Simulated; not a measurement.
**C$_{4}$H$_{11}$CuO$_{2}$ (SMILES CC(C)(C)[O][Cu-][OH2+]): density, localisation and related maps**

The calculation's input:

```
crystal:
  periodic: [false, false, false]
  atoms:
    - {symbol: C, position_ang: [1.149353, -0.037403, 1.116206]}
    - {symbol: C, position_ang: [0.485665, -0.532922, -0.169169]}
    - {symbol: C, position_ang: [1.500842, -1.325601, -0.992328]}
    - {symbol: C, position_ang: [-0.697398, -1.434847, 0.184447]}
    - {symbol: O, position_ang: [0.073879, 0.538690, -0.960253]}
    - {symbol: Cu, position_ang: [-1.116140, 1.739425, -0.393540]}
    - {symbol: O, position_ang: [-2.396004, 3.114179, 0.092154]}
    - {symbol: H, position_ang: [1.975805, 0.633275, 0.869353]}
    - {symbol: H, position_ang: [0.423930, 0.522748, 1.716863]}
    - {symbol: H, position_ang: [1.535515, -0.858838, 1.727800]}
    - {symbol: H, position_ang: [1.034224, -1.671140, -1.917464]}
    - {symbol: H, position_ang: [1.881244, -2.192893, -0.445217]}
    - {symbol: H, position_ang: [2.341975, -0.681379, -1.257830]}
    - {symbol: H, position_ang: [-1.194586, -1.766163, -0.730313]}
    - {symbol: H, position_ang: [-0.391241, -2.316731, 0.755832]}
    - {symbol: H, position_ang: [-1.424673, -0.875980, 0.784033]}
    - {symbol: H, position_ang: [-2.018802, 4.000141, 0.108044]}
    - {symbol: H, position_ang: [-3.163599, 3.145458, -0.488617]}
basis:
  gaussian: {orbitals: def2-TZVPP}
hamiltonian: {xc: pbe0, dispersion: d4}
output: {orbitals: {seedname: orbitals}}
```

Launched as:

```sh
dft run in.yaml --threads 2 --pin off --events-out ev --progress --plain --max-ram 22528MiB --backend cuda --devices 0, --max-vram 18GiB
```

Geometry: PBE0-D4/def2-TZVP.

All numbers below come from RKS PBE0-D4/def2-TZVPP.

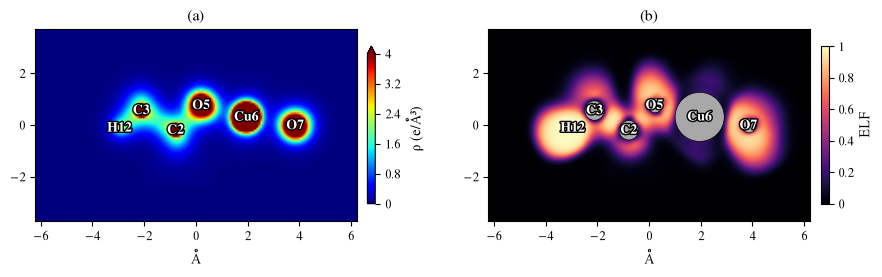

Figure 1. (a) total electron density; (b) electron localisation function on the plane of atoms C2, O5 and Cu6. Grey discs cover the atomic cores in the ELF map.

Question: What does the map show?

Answer: The section cuts through C, O, Cu and H sites. C–O (1.39 Å): the density is about 2.1 e/Å³ at the midpoint, with its minimum of 1.9 e/Å³ about 0.5 Å from C; the ELF peaks at about 0.90 between the atoms, as expected for a polar covalent bond. C–C (1.53 Å): the density is about 1.7 e/Å³ at the midpoint; the ELF peaks at about 0.95 between the atoms: localised, covalent bonding. Cu–O (1.78 Å): ρ at the midpoint is about 0.93 e/Å³; the ELF peaks at about 0.85 in the valence shell of O, 0.6 Å from its nucleus, and is about 0.20 at the midpoint. Cu–O (1.94 Å): ρ at the midpoint is about 0.57 e/Å³; the ELF peaks at about 0.90 in the valence shell of O, 0.6 Å from its nucleus, and is about 0.15 at the midpoint. C–H (1.09 Å): ρ is about 2 e/Å³ halfway; the ELF climbs to about 1 towards the hydrogen, as it does in any bond to H: an ordinary covalent bond to hydrogen.

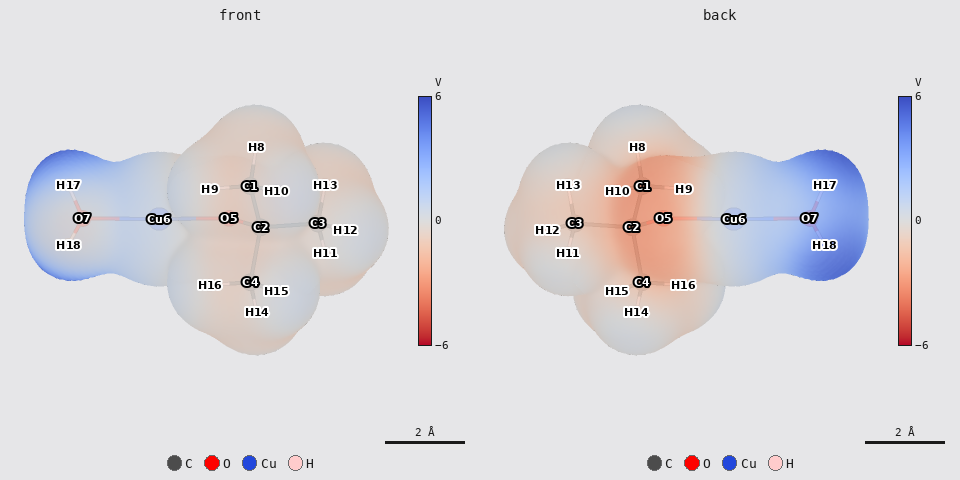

Figure 2. The electrostatic potential painted on the density surface at 0.004 e/bohr³, seen from the front and from behind; the colour scale runs from red (negative) to blue (positive).

Question: Which sites attract a positive test charge, and which a negative one?

Answer: A positive charge is drawn to the negative regions and a negative charge to the positive ones. The most negative region (about −2.8 V) lies over O5, the most positive (about +5.0 V) over H17 and H18. O5 is a likely acceptor of a hydrogen bond.

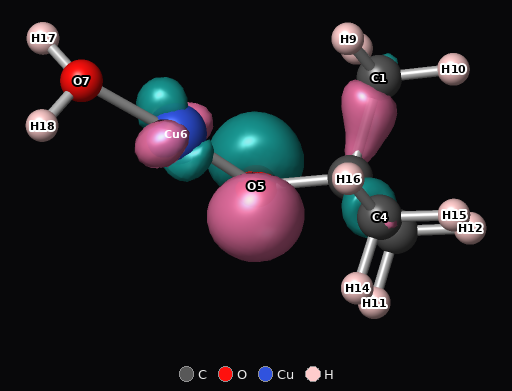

Figure 3. The HOMO at ±0.2 Å⁻³ᐟ² (teal and pink are the two phases), seen at a tilt.

Question: Where does this orbital lie, and at what energy?

Answer: Its weight (Hirshfeld) is mainly on O5 (about 55 %), Cu6 (about 20 %) and C2 (about 5 %). Its energy is −5.62 eV.

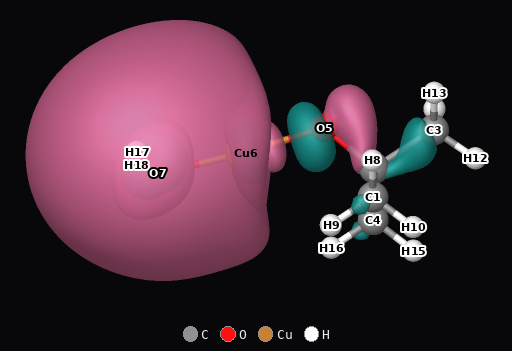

Figure 4. The LUMO at ±0.04 Å⁻³ᐟ² (teal and pink are the two phases), seen from one side.

Question: Describe this orbital and give its energy.

Answer: It lies mainly on Cu6 (about 35 %), H17 (about 20 %), H18 (about 20 %) and O7 (about 15 %). Its energy is −1.14 eV.

The PBE0-D4/def2-TZVPP single point behind this (18 atoms in its input) took 13 s of wall time on one NVIDIA H100 GPU, with 2 threads of AMD EPYC 7R13. The host and GPU were shared, and the program was a development build.
